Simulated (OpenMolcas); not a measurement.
# Tb³⁺ with 8 ligands (oxide): CASSCF levels and susceptibility

Aim: the ligand-field states of Tb³⁺ in this surrounding, its lowest levels with spin-orbit coupling and its magnetic susceptibility.

Method: state-averaged CASSCF, spin-orbit coupling by RASSI with atomic mean-field integrals. Code: OpenMolcas 26.06.

**1. The atom as given**

| Quantity | Value |
| --- | --- |
| Species | Tb³⁺ (terbium, Z = 65, 62 electrons) |
| Basis | ANO-RCC-VDZP [7s6p4d2f1g], 180 functions with the ligands |
| Scalar Hamiltonian | DKH2, point nucleus |
| Inactive shells | 1s 2s 2p 3s 3p 3d 4s 4p 4d 5s 5p of the metal, and all ligand shells |
| Active space | 8 electrons in 7 orbitals (4f) |
| Some configurations of this space | 4f8 |
| Orbitals | optimised for the highest spin of each parity, averaged over all roots |

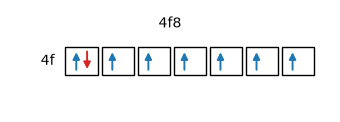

The shells outside the core, filled by Hund's rule for the drawing.

Tb³⁺ is taken with 8 ligands (oxide) in cube coordination (Oh) at 2.49 Å. A charge of +1.62 e stands 2.6 Å behind each ligand. Ligand basis ANO-RCC-VDZP. The distances are assumed, not relaxed.

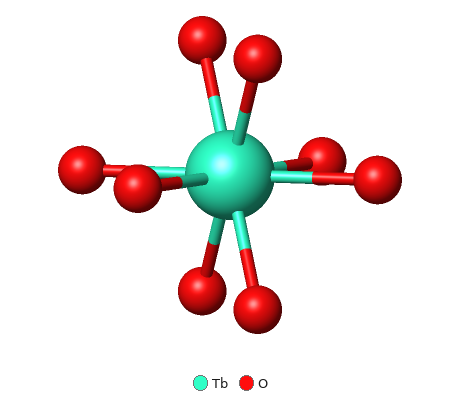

The cluster treated with basis functions (terbium teal, oxygen red); what lies farther out is not drawn.

```xyz
9

Tb    0.0000    0.0000    0.0000
O     1.4376    1.4376    1.4376
O     1.4376    1.4376   -1.4376
O     1.4376   -1.4376    1.4376
O     1.4376   -1.4376   -1.4376
O    -1.4376    1.4376    1.4376
O    -1.4376    1.4376   -1.4376
O    -1.4376   -1.4376    1.4376
O    -1.4376   -1.4376   -1.4376
```

Each step is its own input file, run in one work folder so that later steps find the files of earlier ones. Labels, J, g values, rates, χT and fits are worked out afterwards by a script from the matrices that RASSI stores. The input lists half of the charges; inversion (Group=XYZ) makes the rest.

**2. GATEWAY and SEWARD: basis and integrals**

Contents of a.inp:

```
&GATEWAY
Coord
9

Tb 0.0 0.0 0.0
O 1.437602 1.437602 1.437602
O 1.437602 1.437602 -1.437602
O 1.437602 -1.437602 1.437602
O 1.437602 -1.437602 -1.437602
O -1.437602 1.437602 1.437602
O -1.437602 1.437602 -1.437602
O -1.437602 -1.437602 1.437602
O -1.437602 -1.437602 -1.437602
Basis=Tb.ANO-RCC-VDZP,O.ANO-RCC-VDZP
Group=XYZ
NoMove
AngMom=0.0 0.0 0.0
AMFI
RICD
XField
4 Angstrom 0
2.938713 2.938713 2.938713 1.625000
2.938713 2.938713 -2.938713 1.625000
2.938713 -2.938713 2.938713 1.625000
2.938713 -2.938713 -2.938713 1.625000
&SEWARD
```

On the command line:

```sh
$ OMP_NUM_THREADS=1 MOLCAS_MEM=2457 MOLCAS_PROJECT=a pymolcas a.inp > a.log
```

The log of the run:

```text
Basis set label: TB.ANO-RCC...7S6P4D2F1G.

      Electronic valence basis set:
      ------------------
      Associated Effective Charge  65.000000 au
      Associated Actual Charge     65.000000 au
      Nuclear Model: Point charge

      Shell  nPrim  nBasis  Cartesian Spherical Contaminant
         s      25       7        X
         p      22       6        X
         d      15       4                 X
         f      11       2                 X
         g       4       1                 X
                  Relativistic Douglas-Kroll-Hess integrals:
                    - DKH order of Hamiltonian: 2
                    - DKH order of Properties : 0
                  Atomic mean-field integrals
```

**3. Reference wave functions, septets of even parity, 7 roots**

Contents of a.inp:

```
&RASSCF
FileOrb=start.orb
Symmetry=1
Spin=7
nActEl=8 0 0
Inactive=35 32
Ras2=0 7
CIRoot=7 7 1
SDav=7
CIMx=300
Iter=150 100
PrWF=0.3
OrbListing=Nothing
MaxOrb=0
LevShft=1.0
>>> COPY $Project.JobIph JOB001
```

start.orb holds start orbitals that the driver prepared beforehand, or those of the step before.

The log of the run (excerpt; [...] marks lines left out):

```text
[...]
      Number of active orbitals                  7
[...]
      Spin quantum number                      3.0
[...]
      Active orbitals                            0   7
[...]
      Number of CSFs                             7
      Number of root(s) required                 7
[...]
      Convergence after 18 iterations
[...]
      Natural orbitals and occupation numbers for root  1
      sym 2:   1.000000   1.000000   1.000000   2.000000   1.000000   1.000000   1.000000
      Natural orbitals and occupation numbers for root  2
      sym 2:   2.000000   1.000000   1.000000   1.000000   1.000000   1.000000   1.000000
      Natural orbitals and occupation numbers for root  3
      sym 2:   1.000000   1.000000   2.000000   1.000000   1.000000   1.000000   1.000000
::    RASSCF root number  1 Total energy: -12304.53036258
::    RASSCF root number  2 Total energy: -12304.53036258
::    RASSCF root number  3 Total energy: -12304.53036258
::    RASSCF root number  4 Total energy: -12304.53007989
::    RASSCF root number  5 Total energy: -12304.53007989
::    RASSCF root number  6 Total energy: -12304.53007989
::    RASSCF root number  7 Total energy: -12304.52732084
```

**4. CASSCF: quintets of even parity, 140 roots**

Contents of a.inp:

```
&RASSCF
FileOrb=start.orb
Symmetry=1
Spin=5
nActEl=8 0 0
Inactive=35 32
Ras2=0 7
CIRoot=140 140 1
SDav=140
CIMx=300
Iter=150 100
PrWF=0.3
OrbListing=Nothing
MaxOrb=0
CIOnly
LevShft=1.0
>>> COPY $Project.JobIph JOB002
```

The log of the run (excerpt; [...] marks lines left out):

```text
[...]
      Number of active orbitals                  7
[...]
      Spin quantum number                      2.0
[...]
      Active orbitals                            0   7
[...]
      Number of CSFs                           140
      Number of root(s) required               140
[...]
      Natural orbitals and occupation numbers for root  1
      sym 2:   1.081613   1.065584   1.175736   1.140652   1.249243   1.201754   1.085418
      Natural orbitals and occupation numbers for root  2
      sym 2:   1.228529   1.074902   1.106421   1.068192   1.190483   1.104157   1.227315
      Natural orbitals and occupation numbers for root  3
      sym 2:   1.201074   1.063435   1.085899   1.175769   1.082178   1.143066   1.248580
::    RASSCF root number  1 Total energy: -12304.41405368
::    RASSCF root number  2 Total energy: -12304.41405368
::    RASSCF root number  3 Total energy: -12304.41405368
[...]
::    RASSCF root number 27 Total energy: -12304.39096231
::    RASSCF root number 28 Total energy: -12304.39096231
::    RASSCF root number 29 Total energy: -12304.39085647
::    RASSCF root number 30 Total energy: -12304.39085647
```

CIOnly: the orbitals of an earlier block are kept, and only the CI is solved.

**5. Reference wave functions, triplets of even parity, 162 roots**

Contents of a.inp:

```
&RASSCF
FileOrb=start.orb
Symmetry=1
Spin=3
nActEl=8 0 0
Inactive=35 32
Ras2=0 7
CIRoot=162 162 1
SDav=588
CIMx=300
Iter=150 100
PrWF=0.3
OrbListing=Nothing
MaxOrb=0
CIOnly
LevShft=1.0
>>> COPY $Project.JobIph JOB003
```

On the command line:

```sh
$ OMP_NUM_THREADS=1 MOLCAS_MEM=2457 MOLCAS_PROJECT=a pymolcas a.inp > a.log
```

The log of the run (excerpt; [...] marks lines left out):

```text
[...]
      Number of active orbitals                  7
[...]
      Spin quantum number                      1.0
[...]
      Active orbitals                            0   7
[...]
      Number of CSFs                           588
      Number of root(s) required               162
[...]
      Natural orbitals and occupation numbers for root  1
      sym 2:   1.115676   1.058996   1.123570   1.120706   1.197636   1.200360   1.183057
      Natural orbitals and occupation numbers for root  2
      sym 2:   1.115758   1.059076   1.117683   1.126459   1.200514   1.193740   1.186769
      Natural orbitals and occupation numbers for root  3
      sym 2:   1.115970   1.059048   1.125467   1.118381   1.186832   1.192600   1.201702
::    RASSCF root number  1 Total energy: -12304.31621447
::    RASSCF root number  2 Total energy: -12304.31621447
::    RASSCF root number  3 Total energy: -12304.31621447
[...]
::    RASSCF root number 27 Total energy: -12304.30634868
::    RASSCF root number 28 Total energy: -12304.30634868
::    RASSCF root number 29 Total energy: -12304.30634868
::    RASSCF root number 30 Total energy: -12304.30634686
```

CIOnly: the orbitals of an earlier block are kept, and only the CI is solved.

**6. State interaction with spin-orbit coupling**

Contents of a.inp:

```
&RASSI
NrOfJobIphs=2 7 62
1 2 3 4 5 6 7
1 2 3 4 5 6 7 8 9 10 11 12 13 14 15 16 17 18 19 20 21 22 23 24 25 26 27
28 29 30 31 32 33 34 35 36 37 38 39 40 41 42 43 44 45 46 47 48 49 50 51
52 53 54 55 56 57 58 59 60 61 62
IphNames
JOB001
JOB002
EJob
SpinOrbit
DIPRint=1.0
SOCoupling=1000.0
Subsets=2
Property=9
'ANGMOM' 1 'ANGMOM' 2 'ANGMOM' 3 'MLTPL  1' 1 'MLTPL  1' 2 'MLTPL  1' 3
'AMFI' 1 'AMFI' 2 'AMFI' 3
SOProperty=3
'ANGMOM' 1 'ANGMOM' 2 'ANGMOM' 3
```

On the command line:

```sh
$ OMP_NUM_THREADS=1 MOLCAS_MEM=2457 MOLCAS_PROJECT=a pymolcas a.inp > a.log
```

The log of the run (excerpt; [...] marks lines left out):

```text
SPIN-FREE ENERGIES:
  (Shifted by EMIN (a.u.) =     -12304.5303625840)
 SF State       Relative EMIN(au)   Rel lowest level(eV)    D:o, cm**(-1)
     1             0.0000000000        0.0000000000              0.0000
     2             0.0000000000        0.0000000000              0.0000
     3             0.0000000000        0.0000000000              0.0000
     4             0.0002826953        0.0076925300             62.0444
     5             0.0002826953        0.0076925300             62.0444
     6             0.0002826953        0.0076925300             62.0444
     7             0.0030417394        0.0827699456            667.5846
     8             0.1163089199        3.1649269429          25526.8573
     9             0.1163089199        3.1649269429          25526.8573
    10             0.1163089199        3.1649269429          25526.8573
[...]
Eigenvalues of complex Hamiltonian:
   -----------------------------------
  (Shifted by EMIN (a.u.) =     -12304.5303625840)
 SO State       Relative EMIN(au)   Rel lowest level(eV)    D:o, cm**(-1)
     1            -0.0167927937        0.0000000008              0.0000
     2            -0.0167927937        0.0000000000              0.0000
     3            -0.0167786446        0.0003850157              3.1054
     4            -0.0167786446        0.0003850168              3.1054
     5            -0.0167786446        0.0003850170              3.1054
     6            -0.0167444192        0.0013163383             10.6170
     7            -0.0161466266        0.0175831035            141.8173
     8            -0.0161466266        0.0175831041            141.8173
     9            -0.0161466266        0.0175831036            141.8173
    10            -0.0160337009        0.0206559670            166.6016
    11            -0.0160337009        0.0206559675            166.6016
[...]
```

Time for these steps: 1.9 min (1 thread of Arm Neoverse V1, shared host).

States without spin-orbit coupling:

| state | degeneracy | E (cm-1) |
| --- | --- | --- |
| 7T1 | 3 | 0 |
| 7T2 | 3 | 62 |
| 7A2 | 1 | 668 |
| 5T2 | 3 | 25527 |
| 5E | 2 | 25544 |
| 5T2 | 3 | 29043 |
| 5E | 2 | 29046 |
| 5T2 | 3 | 29119 |
| 5T1 | 3 | 29140 |
| 5A1 | 1 | 29397 |
| 5T1 | 3 | 29416 |
| 5E | 2 | 29425 |
| 5A1 | 1 | 30416 |
| 5T1 | 3 | 30516 |
| 5E | 2 | 30595 |
| 5T2 | 3 | 30618 |
| 5T2 | 3 | 35138 |
| 5T1 | 3 | 35158 |
| 5E | 2 | 35456 |
| 5T1 | 3 | 35469 |

With spin-orbit coupling:

| E (cm-1) | Degeneracy | Label | 2S+1 |
| --- | --- | --- | --- |
| 0.0 | 2 | E | 7 |
| 3.1 | 3 | T2 | 7 |
| 10.6 | 1 | A2 | 7 |
| 141.8 | 3 | T2 | 7 |
| 166.6 | 3 | T1 | 7 |
| 195.3 | 1 | A1 | 7 |
| 1995 | 3 | T1 | 7 |
| 1996 | 2 | E | 7 |
| 2122 | 3 | T1 | 7 |
| 2194 | 3 | T2 | 7 |
| 3363 | 3 | T2 | 7 |
| 3386 | 2 | E | 7 |
| 3511 | 3 | T1 | 7 |
| 3702 | 1 | A1 | 7 |
| 4455 | 1 | A2 | 7 |
| 4544 | 3 | T2 | 7 |
| 4578 | 3 | T1 | 7 |
| 5284 | 2 | E | 7 |
| 5495 | 3 | T2 | 7 |
| 5987 | 3 | T1 | 7 |
| 6276 | 1 | A1 | 7 |
| 24078 | 3 | T2 | 5 |
| 24113 | 2 | E | 5 |
| 24117 | 3 | T1 | 5 |

The table of states holds 20 of 29 computed; the rest, higher up, is left out.

Powder χT (cm³ K/mol): 7.46 at 2 K, 9.54 at 5 K, 10.12 at 10 K, 10.41 at 20 K, 10.89 at 50 K, 11.36 at 100 K, 11.55 at 150 K, 11.64 at 200 K, 11.68 at 250 K, 11.71 at 300 K.

The orbitals of the open shell are 100 to 100 % metal; the Mulliken charge of the metal is +2.66 e.

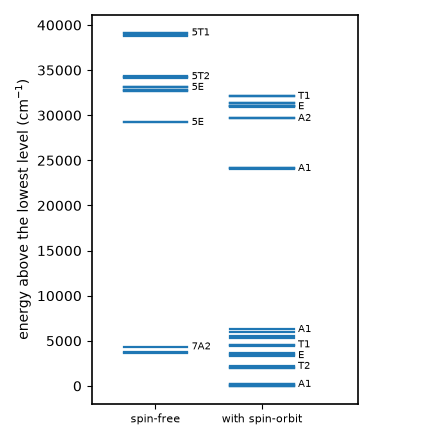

The states in the field without (left) and with (right) spin-orbit coupling.

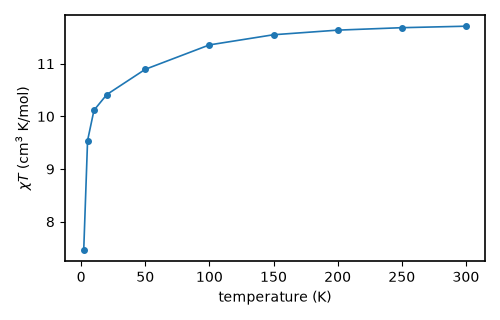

χT against temperature.

Stevens parameters of the J = 6 multiplet, 195 cm⁻¹ wide (cm⁻¹): B40 = -1.381e-02, B44 = -6.908e-02, B60 = -1.605e-05, B64 = 3.355e-04.

**7. Results**

```
                                            quantity                            value
                                              method                           CASSCF
                              spin-free ground state  7T1, 3-fold in its orbital part
first state of the same spin within the active space                   7T2 at 62 cm⁻¹
                                        lowest level   2-fold E, g = 0.00, 0.00, 0.00
                                          next level                         3.1 cm⁻¹
                                         χT at 300 K                  11.71 cm³ K/mol
                           effective moment at 300 K                          9.68 μB
```

**Reading.** The spin-free ground state (7T1) is 3-fold and keeps the highest spin of the shell. The quintets, triplets rest on orbitals optimised for another spin in at least one step, which raises them against the optimised states. Not all states of the active space went into the spin-orbit step. High states of lower spin are left out of the spin-orbit mixing, and CASSCF puts spin-flip levels too high. Spin-orbit splittings of 6p shells come out too small at this level. Bare point charges leave oxide and sulfide ligands too diffuse, so the field comes out too small.
